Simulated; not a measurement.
A series of calculations on C2H7NOSi

Part 1: Relaxation

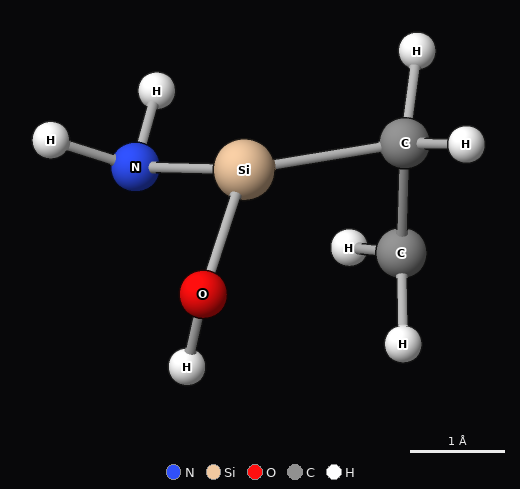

This is the input geometry for a relaxation of C$_{2}$H$_{7}$NOSi. Style: ball-and-stick. Shown at a tilt.

The run was meant to prepare an end point of a later path (torsion) calculation, from a guessed geometry; whether the relaxed structure still is that end point isn't judged here.

Computed with RKS B3LYP/def2-SVP.

Input file:
```yaml
crystal:
  periodic: [false, false, false]
  atoms:
    - { symbol: "N", position_ang: [-1.4219, -0.2822, 0.9094] }
    - { symbol: Si, position_ang: [0.1403, 0.252, 0.8172] }
    - { symbol: O, position_ang: [0.9355, -1.0171, 1.4493] }
    - { symbol: C, position_ang: [0.7547, 1.0417, -0.6555] }
    - { symbol: C, position_ang: [0.4178, -0.1907, -1.4415] }
    - { symbol: H, position_ang: [-1.7645, -0.271, 1.868] }
    - { symbol: H, position_ang: [-2.038, 0.4602, 0.4581] }
    - { symbol: H, position_ang: [0.7172, -1.8647, 1.1221] }
    - { symbol: H, position_ang: [0.1217, 1.9298, -0.9251] }
    - { symbol: H, position_ang: [1.7245, 1.3643, -0.6338] }
    - { symbol: H, position_ang: [-0.6188, -0.4576, -1.6297] }
    - { symbol: H, position_ang: [1.1085, -1.02, -1.3045] }
basis:
  gaussian: { orbitals: def2-SVP }
hamiltonian:
  xc: b3lyp
relax:
  f_tol: 0.015
  max_steps: 40
output:
  orbitals: {}
```

Run as
```bash
dft run input.yaml --threads 2 --pin off --max-ram 3072MiB --backend cpu --events-out ev --progress --plain --runs-dir out
```

Q: What does the optimiser find from here?

A: After 14 accepted moves (16 points after the start) the energy has fallen by 2.464 eV. Largest force component: 4.7 eV/Å at the start, 0.0072 eV/Å at the end. The line search rejected the trial steps at points 9, 11 of the run, counted from 0. The largest move after the best rigid fit is that of H7, 0.76 Å. Largest moves by element: H 0.76 Å, Si 0.60 Å, N 0.24 Å, O 0.18 Å, C 0.16 Å. Near-neighbour distances that change, for instance: Si2–C5 2.318 → 1.838 Å, C4–C5 1.500 → 1.600 Å, C4–H10 1.022 → 1.097 Å, N1–Si2 1.654 → 1.724 Å. New bonds form: Si2–C5 (2.32 → 1.84 Å). Among the angles between lasting bonds that change: Si2–C4–C5 89.5° → 64.3°, Si2–N1–H7 107.3° → 119.2°, Si2–C4–H9 110.8° → 121.3°.

Final geometry:

```xyz
12

N    -1.5494   -0.2371    1.1075
Si    0.0482   -0.2166    0.4603
O     1.1110   -0.9977    1.4779
C     0.8053    1.0820   -0.5906
C     0.2856   -0.2199   -1.3620
H    -1.7681    0.2656    1.9635
H    -2.3415   -0.2408    0.4726
H     0.7940   -1.8449    1.8162
H     0.2672    2.0077   -0.8298
H     1.8925    1.2283   -0.6027
H    -0.5443   -0.0532   -2.0612
H     1.0764   -0.8289   -1.8176
```

The end point in the same view:

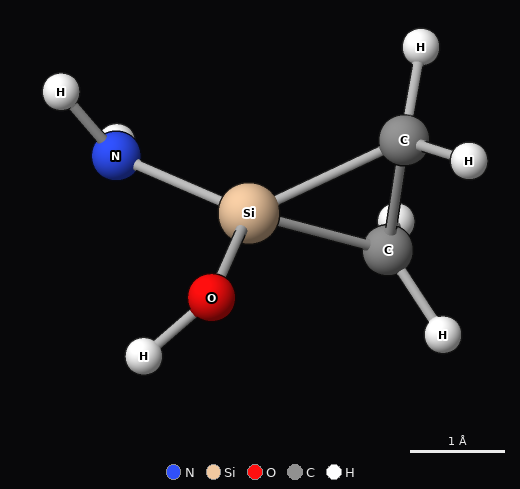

Part 2: Relaxation

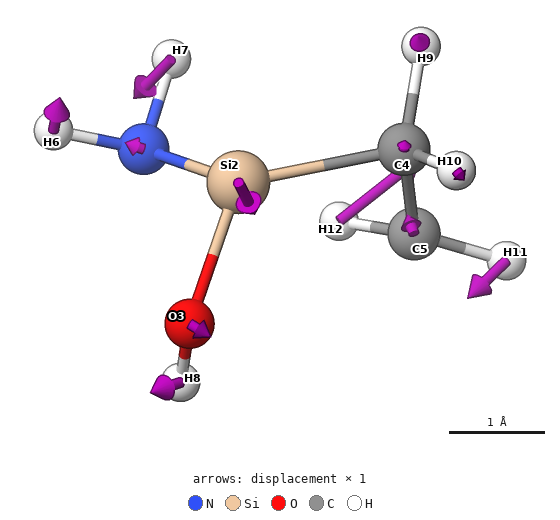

This is a relaxation of C₂H₇NOSi. The starting structure is drawn; purple arrows show the displacements, at their true length. The two geometries are superimposed by the best rigid fit.

A ball-and-stick model, seen at a tilt.

The run was meant to prepare an end point of a later path (torsion) calculation, from a guessed geometry; whether the relaxed structure still is that end point isn't judged here.

Level of theory: RKS B3LYP/def2-SVP. Settings: no spin polarisation; force threshold 0.015 eV/Å; at most 40 steps.

What did the optimiser do to the structure, and how much energy did it gain?

Answer. An H atom moves most after the best rigid fit: 1.16 Å. Largest moves by element: H 1.16 Å, Si 0.63 Å, O 0.28 Å, C 0.25 Å, N 0.22 Å. Among the contacts that change: C–Si 2.318 → 1.838 Å, C–C 1.500 → 1.600 Å, C–H 1.022 → 1.097 Å, N–Si 1.654 → 1.724 Å. New bonds form: C–Si (2.32 → 1.84 Å). Bond angles that change, for instance: Si–C–C 89.5° → 64.3°, Si–N–H 107.3° → 119.2°, Si–C–H 110.8° → 121.1°. Among other motions, torsion angles change about C–C by about 60°. Over 16 accepted moves (18 points after the start) the energy falls by 3.552 eV. Largest force component: 4.3 eV/Å at the start, 0.0068 eV/Å at the end. The line search rejected the trial steps at points 12, 14 of the run, counted from 0. The run took 59 s on 2 threads of Arm Neoverse V1, on a shared host, peak memory 0.24 GiB.

Part 3: Path

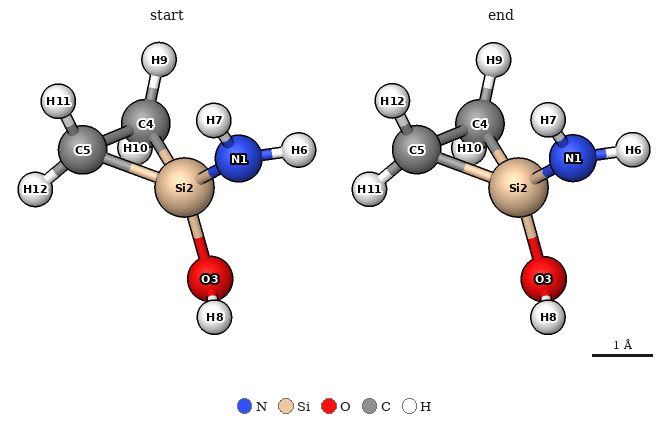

The two relaxed end points of a path for C₂H₇NOSi. Style: ball-and-stick. Shown from a free direction.

Method: RKS B3LYP/def2-SVP.

The input:
```yaml
crystal:
  periodic: [false, false, false]
  atoms:
    - { symbol: "N", position_ang: [-1.549447, -0.230434, 1.10879] }
    - { symbol: Si, position_ang: [0.04745, -0.21807, 0.45968] }
    - { symbol: O, position_ang: [1.106694, -1.00828, 1.473952] }
    - { symbol: C, position_ang: [0.811229, 1.078654, -0.588775] }
    - { symbol: C, position_ang: [0.282638, -0.218006, -1.36288] }
    - { symbol: H, position_ang: [-1.764029, 0.271344, 1.966317] }
    - { symbol: H, position_ang: [-2.342313, -0.227611, 0.474849] }
    - { symbol: H, position_ang: [0.784898, -1.854442, 1.810412] }
    - { symbol: H, position_ang: [0.278577, 2.008254, -0.824863] }
    - { symbol: H, position_ang: [1.899259, 1.218298, -0.60175] }
    - { symbol: H, position_ang: [-0.547064, -0.044359, -2.060687] }
    - { symbol: H, position_ang: [1.069109, -0.83065, -1.821045] }
basis:
  gaussian: { orbitals: def2-SVP }
hamiltonian:
  xc: b3lyp
neb:
  order_check: false
  images: 7
  f_tol: 0.05
  max_iterations: 60
  initial_path: idpp
  final_atoms:
    - { symbol: "N", position_ang: [-1.54955837, -0.22897127, 1.10886851] }
    - { symbol: Si, position_ang: [0.04737639, -0.21881249, 0.46009724] }
    - { symbol: O, position_ang: [1.1061026, -1.0108768, 1.47287716] }
    - { symbol: C, position_ang: [0.81035667, 1.07852689, -0.58820311] }
    - { symbol: C, position_ang: [0.28344695, -0.21843322, -1.36243713] }
    - { symbol: H, position_ang: [-1.76342437, 0.27612225, 1.96474161] }
    - { symbol: H, position_ang: [-2.34198752, -0.22624397, 0.47430122] }
    - { symbol: H, position_ang: [0.78534748, -1.85726232, 1.80987913] }
    - { symbol: H, position_ang: [0.27366966, 2.00654259, -0.8214934] }
    - { symbol: H, position_ang: [1.89782639, 1.22198803, -0.60439339] }
    - { symbol: H, position_ang: [1.07205269, -0.83093279, -1.81716192] }
    - { symbol: H, position_ang: [-0.54420757, -0.04694888, -2.06307592] }
```

Run as
```bash
dft run input.yaml --threads 2 --pin off --max-ram 3072MiB --backend cpu --events-out ev --progress --plain --runs-dir out
```

Q: What barrier does the band find between them, and by what path?

A: The two ends have the same energy, and the highest point, image 4, lies 234.4 kJ/mol above the start. The motion is a rotation about the C4–C5 bond. No bond forms or breaks between the ends. Bond angles that change up to the highest image, for instance: Si2–C5–H11 122.3° → 59.4°, Si2–C5–H12 120.4° → 138.4°. The band is converged. At the top, the vibrational analysis gives one imaginary mode (806i cm⁻¹), as a transition state must have.

Energies of the converged images:

```json
{"image": "0", "path (Å)": "0.00", "E (kJ/mol)": "0.0"}
{"image": "1", "path (Å)": "0.58", "E (kJ/mol)": "7.7"}
{"image": "2", "path (Å)": "1.16", "E (kJ/mol)": "46.5"}
{"image": "3", "path (Å)": "1.75", "E (kJ/mol)": "159.5"}
{"image": "4", "path (Å)": "2.33", "E (kJ/mol)": "234.4"}
{"image": "5", "path (Å)": "2.98", "E (kJ/mol)": "174.3"}
{"image": "6", "path (Å)": "3.63", "E (kJ/mol)": "66.5"}
{"image": "7", "path (Å)": "4.28", "E (kJ/mol)": "9.4"}
{"image": "8", "path (Å)": "4.93", "E (kJ/mol)": "0.0"}
```

The geometry at the top of the path:

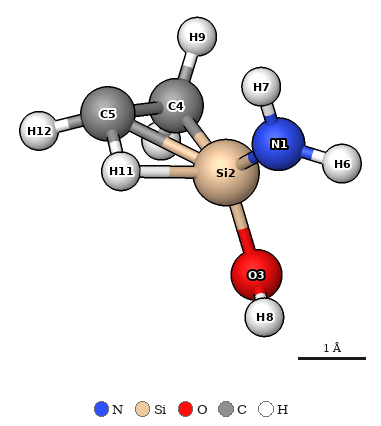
